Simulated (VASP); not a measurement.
# A VASP study of LaInPt (AM05): structure first, properties next, part 2 of 4

What structure does LaInPt take at this level, and what are its properties? The start is a computed cell from the Materials Project.

VASP 6.6.1; AM05; plane waves and PAW (La, In_d, Pt).

Still holding for the runs below: The k-mesh is coarse for a metal.

So far. Step 2 (Full relaxation (AM05)): It ends with a largest force of 0.006 eV/Å and a pressure of 0.00 GPa. The relaxed cell has a = 7.635, c = 4.130 Å (conventional setting).

**3. Second relaxation**

The basis stayed that of the start cell while the cell moved. A rerun from the cell reached resets it; the error of the finite cutoff stays.

The input, INCAR:

```
SYSTEM = LaInPt
PREC = Accurate
ENCUT = 400
EDIFF = 1E-06
NELM = 100
ISMEAR = 1
SIGMA = 0.2
LREAL = .FALSE.
ALGO = Normal
GGA = AM
NBANDS = 63
LASPH = .TRUE.
LORBIT = 11
LWAVE = .FALSE.
LCHARG = .FALSE.
KPAR = 8
IBRION = 2
NSW = 60
ISIF = 3
EDIFFG = -0.01
```

The input, POSCAR:

```
LaInPt
1.0
    7.6351507519      0.0000000000      0.0000000000
   -3.8175753760      6.6122345129      0.0000000000
    0.0000000000      0.0000000000      4.1296839806
La In Pt
3 3 3
Direct
    0.4111913270      0.4111913270      0.5000000000
    0.0000000000      0.5888086730      0.5000000000
    0.5888086730      0.0000000000      0.5000000000
    0.7528061841      0.7528061841      0.0000000000
    0.2471938159      0.0000000000      0.0000000000
    0.0000000000      0.2471938159      0.0000000000
    0.6666666700      0.3333333300      0.0000000000
    0.3333333300      0.6666666700      0.0000000000
    0.0000000000      0.0000000000      0.5000000000
```

The input, KPOINTS:

```
Automatic mesh
0
Gamma
4 4 6
0 0 0
```

The projector-augmented-wave data sets are La, In_d and Pt (PBE family, release 64).

Command:

```bash
$ mpirun -np 8 vasp_std
```

The program printed:

```text
[banner, memory and clock lines left out]
running    8 mpi-ranks, on    1 nodes
 distrk:  each k-point on    1 cores,    8 groups
 distr:  one band on    1 cores,    1 groups

 POSCAR found type information on POSCAR LaInPt
 POSCAR found :  3 types and       9 ions
 [... a notice as in an earlier step ...]

 [... a notice as in an earlier step ...]

 LDA part: xc-table for (Slater+PW92), standard interpolation
 POSCAR, INCAR and KPOINTS ok, starting setup
 FFT: planning ... GRIDC
 FFT: planning ... GRID_SOFT
 FFT: planning ... GRID
 WAVECAR not read
 entering main loop
       N       E                     dE             d eps       ncg     rms          rms(c)
DAV:   1     0.108452870186E+04    0.10845E+04   -0.34096E+04  2016   0.206E+03
DAV:   2     0.271333026141E+03   -0.81320E+03   -0.76518E+03  2056   0.452E+02
DAV:   3     0.130180659961E+02   -0.25831E+03   -0.25002E+03  2728   0.252E+02
DAV:   4    -0.449149260457E+02   -0.57933E+02   -0.55635E+02  3412   0.102E+02
DAV:   5    -0.534422973410E+02   -0.85274E+01   -0.83372E+01  3768   0.380E+01    0.152E+01
DAV:   6    -0.527986123533E+02    0.64368E+00   -0.44997E+01  3312   0.303E+01    0.681E+00
DAV:   7    -0.519974093373E+02    0.80120E+00   -0.83660E+00  3581   0.161E+01    0.404E+00
DAV:   8    -0.520283228027E+02   -0.30913E-01   -0.20367E+00  3536   0.666E+00    0.202E+00
DAV:   9    -0.519616813515E+02    0.66641E-01   -0.49415E-01  3944   0.388E+00    0.726E-01
DAV:  10    -0.519629723348E+02   -0.12910E-02   -0.55249E-02  3784   0.135E+00    0.435E-01
DAV:  11    -0.519630496226E+02   -0.77288E-04   -0.94720E-03  3904   0.599E-01    0.174E-01
DAV:  12    -0.519633803111E+02   -0.33069E-03   -0.28745E-03  3936   0.262E-01    0.817E-02
DAV:  13    -0.519635772087E+02   -0.19690E-03   -0.12308E-03  3920   0.161E-01    0.469E-02
DAV:  14    -0.519636462503E+02   -0.69042E-04   -0.35146E-04  4016   0.844E-02    0.327E-02
DAV:  15    -0.519637056897E+02   -0.59439E-04   -0.59006E-04  3664   0.912E-02    0.182E-02
DAV:  16    -0.519637076797E+02   -0.19901E-05   -0.94078E-05  3584   0.576E-02    0.855E-03
DAV:  17    -0.519637127171E+02   -0.50374E-05   -0.45808E-05  3112   0.231E-02    0.350E-03
DAV:  18    -0.519637127199E+02   -0.27958E-08   -0.10216E-05  2816   0.190E-02    0.502E-03
DAV:  19    -0.519637135997E+02   -0.87979E-06   -0.27716E-06  2112   0.889E-03
   1 F= -.51963714E+02 E0= -.51961540E+02  d E =-.519637E+02
 curvature:   0.00 expect dE= 0.000E+00 dE for cont linesearch  0.000E+00
 trial: gam= 0.00000 g(F)=  0.770E-05 g(S)=  0.238E-04 ort = 0.000E+00 (trialstep = 0.100E+01)
 search vector abs. value=  0.315E-04
 reached required accuracy - stopping structural energy minimisation
```

It took 41 s on 8 MPI ranks of Intel Xeon 6975P-C (Granite Rapids), shared host; peak memory 2.9 GiB; 4.5 min of CPU time.

Parts of OUTCAR (step 3):

```text
  LATTYP: Found a hexagonal cell.
 ALAT       =     7.6351507519
 C/A-ratio  =     0.5408778575

The static configuration has the point symmetry D_3h.

 Found     16 irreducible k-points:

   ENCUT  =  400.0 eV  29.40 Ry    5.42 a.u.  12.45 12.45  6.73*2*pi/ulx,y,z

   NELECT =     102.0000    total number of electrons

 E-fermi :   9.4501

 k-point     1 :       0.0000    0.0000    0.0000
  band No.  band energies     occupation
    ...
     45       6.7592      2.00000
     46       7.2576      2.00000
     47       7.2576      2.00000
     48       7.4718      2.00000
     49       7.4718      2.00000
     50      10.1901     -0.00000
     51      10.1901     -0.00000
     52      10.2258     -0.00000
     53      10.4056     -0.00000
     54      10.5655     -0.00000
    ...

 k-point     2 :       0.2500   -0.0000    0.0000
  band No.  band energies     occupation
    ...
     46       6.7533      2.00000
     47       7.1703      2.00000
     48       8.3701      2.00000
     49       8.6419      2.00000
     50       9.4104      1.32826
     51      10.0116     -0.00053
     52      10.1788     -0.00000
     53      10.3098     -0.00000
     54      10.7492     -0.00000
     55      10.8703     -0.00000
    ...

  Total       -0.0188029     -0.0188029     -0.0611249      0.0000000      0.0000000      0.0000000
  in kB       -0.1444949     -0.1444949     -0.4697275      0.0000000      0.0000000      0.0000000
  external PRESSURE =      -0.2529058 kB  Pullay stress =       0.0000000 kB

  energy-cutoff  :      400.00
  volume of cell :      208.49
      direct lattice vectors                 reciprocal lattice vectors
     7.635150752  0.000000000  0.000000000     0.130973183  0.075617403  0.000000000
    -3.817575376  6.612234513  0.000000000     0.000000000  0.151234805  0.000000000
     0.000000000  0.000000000  4.129683981     0.000000000  0.000000000  0.242149279

 POSITION                                       TOTAL-FORCE (eV/Angst)
 -----------------------------------------------------------------------------------
      1.56975      2.71889      2.06484         0.000813      0.001409     -0.000000
     -2.24782      3.89334      2.06484         0.000813     -0.001409      0.000000
      4.49564      0.00000      2.06484        -0.001626     -0.000000      0.000000
      2.87389      4.97773      0.00000        -0.003554     -0.006156     -0.000000
      1.88736      0.00000      0.00000         0.007108     -0.000000     -0.000000
     -0.94368      1.63450      0.00000        -0.003554      0.006156     -0.000000
      3.81758      2.20408      0.00000        -0.000000     -0.000000     -0.000000
     -0.00000      4.40816      0.00000         0.000000     -0.000000     -0.000000
      0.00000      0.00000      2.06484        -0.000000     -0.000000     -0.000000
 -----------------------------------------------------------------------------------
    total drift:                                0.000000      0.000001      0.000001

  FREE ENERGIE OF THE ION-ELECTRON SYSTEM (eV)
  ---------------------------------------------------
  free  energy   TOTEN  =       -51.9637135997 eV

  energy  without entropy=      -51.9571924167  energy(sigma->0) =      -51.96153987

 total charge
# of ion       s       p       d       f       tot
--------------------------------------------------
    1        2.069   5.608   0.763   0.158   8.597
    2        2.069   5.608   0.763   0.158   8.597
    3        2.069   5.608   0.763   0.158   8.597
    4        0.885   0.755   9.865   0.000  11.505
    5        0.885   0.755   9.865   0.000  11.505
    6        0.885   0.755   9.865   0.000  11.505
    7        0.794   0.391   8.114   0.000   9.299
    8        0.794   0.391   8.114   0.000   9.299
    9        0.729   0.514   8.112   0.000   9.356
--------------------------------------------------
tot         11.178  20.383  56.224   0.473  88.259

[... 4 parts as in an earlier step ...]

[... 7 further parts left out ...]
```

Little changed from the start: no atom moved by 0.005 Å and no cell edge by 0.1 %.

This step gave:

```yaml
free_energy_toten: -51.9637 eV
energy_at_zero_smearing: -51.9615 eV
pressure: -0.02529 GPa
scf_cycles_over_all_ionic_steps: 19
```

It ends with a largest force of 0.007 eV/Å and a pressure of -0.03 GPa. The volume moved by under 0.01 %: the run met its threshold at the first step.

**4. Single point with fields (AM05)**

The relaxed cell gets a fresh self-consistent run, on a basis set for its own volume, to fix the density and to check the remaining stress.

INCAR: that of step 3 with these lines changed.

```diff
@@ -14,7 +14,5 @@
 LWAVE = .FALSE.
-LCHARG = .FALSE.
-KPAR = 8
-IBRION = 2
-NSW = 60
-ISIF = 3
-EDIFFG = -0.01
+LCHARG = .TRUE.
+ISIF = 2
+LELF = .TRUE.
+LVHAR = .TRUE.
```

POSCAR is that of step 3.

KPOINTS is that of step 3.

Command:

```bash
$ mpirun -np 8 vasp_std
```

The program printed:

```text
[banner, memory and clock lines left out]
running    8 mpi-ranks, on    1 nodes
 distrk:  each k-point on    8 cores,    1 groups
 distr:  one band on    1 cores,    8 groups

 POSCAR found type information on POSCAR LaInPt
 POSCAR found :  3 types and       9 ions
 [... a notice as in an earlier step ...]

 [... a notice as in an earlier step ...]

 LDA part: xc-table for (Slater+PW92), standard interpolation
|                                                                             |
|           W    W    AA    RRRRR   N    N  II  N    N   GGGG   !!!           |
|           W    W   A  A   R    R  NN   N  II  NN   N  G    G  !!!           |
|           W    W  A    A  R    R  N N  N  II  N N  N  G       !!!           |
|           W WW W  AAAAAA  RRRRR   N  N N  II  N  N N  G  GGG   !            |
|           WW  WW  A    A  R   R   N   NN  II  N   NN  G    G                |
|           W    W  A    A  R    R  N    N  II  N    N   GGGG   !!!           |
|                                                                             |
|     The number of bands has been changed from the values supplied in        |
|     The orbitals not found in the WAVECAR file will be initialized with     |
|     random numbers, which is usually adequate. For correlated               |
|     calculations, however, you should redo the groundstate calculation.     |
|     I found NBANDS = 63. Now, NBANDS = 64.                                  |
|                                                                             |

 POSCAR, INCAR and KPOINTS ok, starting setup
 FFT: planning ... GRIDC
 FFT: planning ... GRID_SOFT
 FFT: planning ... GRID
 WAVECAR not read
 entering main loop
       N       E                     dE             d eps       ncg     rms          rms(c)
DAV:   1     0.108120550388E+04    0.10812E+04   -0.33974E+04  2048   0.201E+03
DAV:   2     0.266743587903E+03   -0.81446E+03   -0.76016E+03  2088   0.443E+02
DAV:   3     0.973139380241E+01   -0.25701E+03   -0.24709E+03  2752   0.248E+02
DAV:   4    -0.454858902420E+02   -0.55217E+02   -0.52691E+02  3456   0.974E+01
DAV:   5    -0.535266081862E+02   -0.80407E+01   -0.78221E+01  3880   0.363E+01    0.151E+01
DAV:   6    -0.527769219756E+02    0.74969E+00   -0.42592E+01  3392   0.289E+01    0.670E+00
DAV:   7    -0.519973715578E+02    0.77955E+00   -0.79880E+00  3600   0.157E+01    0.402E+00
DAV:   8    -0.520245834494E+02   -0.27212E-01   -0.19108E+00  3648   0.623E+00    0.195E+00
DAV:   9    -0.519618898088E+02    0.62694E-01   -0.45163E-01  3992   0.378E+00    0.745E-01
DAV:  10    -0.519631391957E+02   -0.12494E-02   -0.52978E-02  3912   0.127E+00    0.469E-01
DAV:  11    -0.519631286188E+02    0.10577E-04   -0.89110E-03  3904   0.586E-01    0.173E-01
DAV:  12    -0.519634007489E+02   -0.27213E-03   -0.27925E-03  4016   0.256E-01    0.765E-02
DAV:  13    -0.519635791521E+02   -0.17840E-03   -0.11409E-03  3920   0.156E-01    0.479E-02
DAV:  14    -0.519636480684E+02   -0.68916E-04   -0.34667E-04  4040   0.821E-02    0.316E-02
DAV:  15    -0.519637057324E+02   -0.57664E-04   -0.56601E-04  3656   0.856E-02    0.203E-02
DAV:  16    -0.519637069955E+02   -0.12631E-05   -0.97478E-05  3504   0.591E-02    0.975E-03
DAV:  17    -0.519637126477E+02   -0.56522E-05   -0.43593E-05  3168   0.228E-02    0.306E-03
DAV:  18    -0.519637124920E+02    0.15576E-06   -0.97051E-06  2776   0.186E-02
   1 F= -.51963712E+02 E0= -.51961539E+02  d E =-.652195E-02
```

The job ended after 32 s (8 MPI ranks; peak memory 1.3 GiB; 3.5 min of CPU time).

Parts of OUTCAR (step 4):

```text
The static configuration has the point symmetry D_3h.

 Found     16 irreducible k-points:

   k-points           NKPTS =     16   k-points in BZ     NKDIM =     16   number of bands    NBANDS=     64

   NELECT =     102.0000    total number of electrons

 E-fermi :   9.4501

 k-point     1 :       0.0000    0.0000    0.0000
  band No.  band energies     occupation
    ...
     45       6.7592      2.00000
     46       7.2576      2.00000
     47       7.2576      2.00000
     48       7.4718      2.00000
     49       7.4718      2.00000
     50      10.1900     -0.00000
     51      10.1900     -0.00000
     52      10.2257     -0.00000
     53      10.4056     -0.00000
     54      10.5655     -0.00000
    ...

 k-point     2 :       0.2500   -0.0000    0.0000
  band No.  band energies     occupation
    ...
     46       6.7533      2.00000
     47       7.1703      2.00000
     48       8.3702      2.00000
     49       8.6419      2.00000
     50       9.4104      1.32827
     51      10.0116     -0.00053
     52      10.1788     -0.00000
     53      10.3097     -0.00000
     54      10.7492     -0.00000
     55      10.8702     -0.00000
    ...

  Total       -0.0075545     -0.0075545     -0.0505292      0.0000000      0.0000000      0.0000000
  in kB       -0.0580545     -0.0580545     -0.3883027      0.0000000      0.0000000      0.0000000
  external PRESSURE =      -0.1681373 kB  Pullay stress =       0.0000000 kB

 POSITION                                       TOTAL-FORCE (eV/Angst)
 -----------------------------------------------------------------------------------
      1.56975      2.71889      2.06484         0.000819      0.001419      0.000000
     -2.24782      3.89334      2.06484         0.000819     -0.001419      0.000000
      4.49564      0.00000      2.06484        -0.001638     -0.000000     -0.000000
      2.87389      4.97773      0.00000        -0.003542     -0.006135      0.000000
      1.88736      0.00000      0.00000         0.007084     -0.000000      0.000000
     -0.94368      1.63450      0.00000        -0.003542      0.006135      0.000000
      3.81758      2.20408      0.00000        -0.000000     -0.000000      0.000000
     -0.00000      4.40816      0.00000        -0.000000     -0.000000      0.000000
      0.00000      0.00000      2.06484        -0.000000     -0.000000      0.000000
 -----------------------------------------------------------------------------------
    total drift:                                0.000000      0.000000      0.000001

  FREE ENERGIE OF THE ION-ELECTRON SYSTEM (eV)
  ---------------------------------------------------
  free  energy   TOTEN  =       -51.9637124920 eV

  energy  without entropy=      -51.9571905408  energy(sigma->0) =      -51.96153851

 total charge
# of ion       s       p       d       f       tot
--------------------------------------------------
    1        2.068   5.608   0.763   0.158   8.597
    2        2.068   5.608   0.763   0.158   8.597
    3        2.068   5.608   0.763   0.158   8.597
    4        0.885   0.755   9.865   0.000  11.505
    5        0.885   0.755   9.865   0.000  11.505
    6        0.885   0.755   9.865   0.000  11.505
    7        0.794   0.391   8.114   0.000   9.299
    8        0.794   0.391   8.114   0.000   9.299
    9        0.729   0.514   8.112   0.000   9.356
--------------------------------------------------
tot         11.178  20.383  56.224   0.473  88.259

[... 7 parts as in an earlier step ...]

[... 5 further parts left out ...]
```

This step gave:

```
SCF cycles : 18
bands      : 64
pressure   : -0.01681 GPa
```

Valence electrons inside each PAW sphere by angular momentum. Sphere charges, by row:

| atom | s (e) | p (e) | d (e) | f (e) | tot (e) |
| --- | --- | --- | --- | --- | --- |
| La1 | 2.068 | 5.608 | 0.763 | 0.158 | 8.597 |
| La2 | 2.068 | 5.608 | 0.763 | 0.158 | 8.597 |
| La3 | 2.068 | 5.608 | 0.763 | 0.158 | 8.597 |
| In4 | 0.885 | 0.755 | 9.865 | 0 | 11.51 |
| In5 | 0.885 | 0.755 | 9.865 | 0 | 11.51 |
| In6 | 0.885 | 0.755 | 9.865 | 0 | 11.51 |
| Pt7 | 0.794 | 0.391 | 8.114 | 0 | 9.299 |
| Pt8 | 0.794 | 0.391 | 8.114 | 0 | 9.299 |
| Pt9 | 0.729 | 0.514 | 8.112 | 0 | 9.356 |

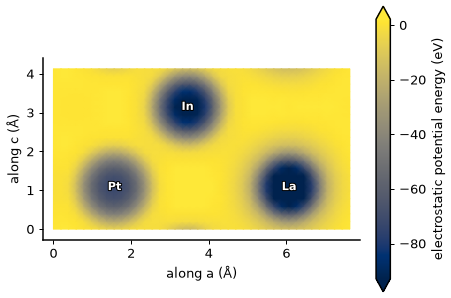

Electrostatic potential energy in the ac plane at fractional y = 0.000, with atoms of La and In and Pt within 0.2 Å of it. With pseudopotentials it is smooth inside the atoms' cores, unlike the true potential. The map starts off the cell's origin, so that atoms lie inside it.

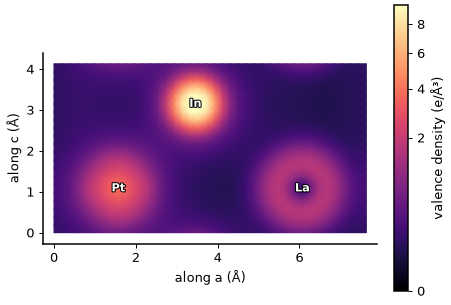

Valence density in the ac plane at fractional y = 0.000, with atoms of La and In and Pt within 0.2 Å of it. It is the smooth field of the valence electrons, not physical close to the nuclei. The map starts off the cell's origin, so that atoms lie inside it. The colour scale is stretched toward low values.

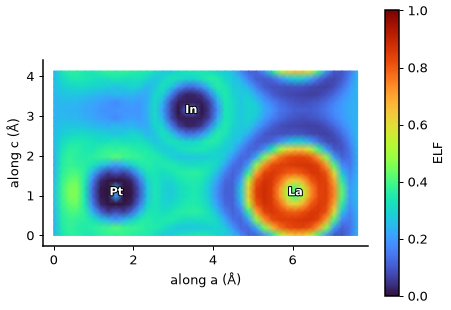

ELF in the ac plane at fractional y = 0.000, with atoms of La and In and Pt within 0.2 Å of it. It is the smooth field of the valence electrons, not physical close to the nuclei. The map starts off the cell's origin, so that atoms lie inside it.

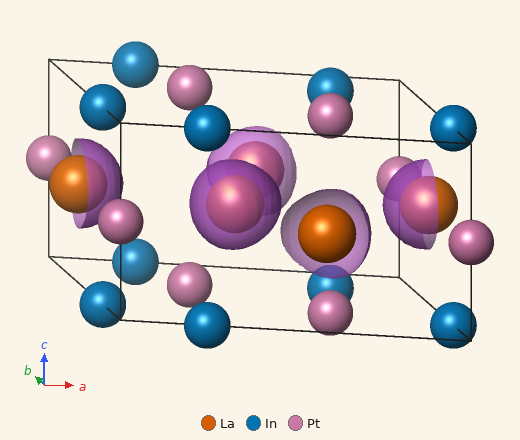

Surface of ELF = 0.81.

In this run the pressure is -0.02 GPa, small enough to go on.

(Part 2 of 4 ends here.)

[Lines on the potential files, build, host, timing and source positions are cut from VASP's logs without a mark.]

[Logs are printed without paths, hosts, clocks, repeated set-up lines and the standing remarks that a program may print on its own settings, such as how far it seeks lower states.]

[Hosts, paths, dates, database ids (printed as entryN), source tags and the programs' standing remarks are cut or masked in the printed files.]

[A measured line is paired with the nearest computed mode of its activity, which favours agreement.]

[In band tables of VASP the shares of atoms and orbitals are scaled to a sum of 1 inside the atoms' spheres.]
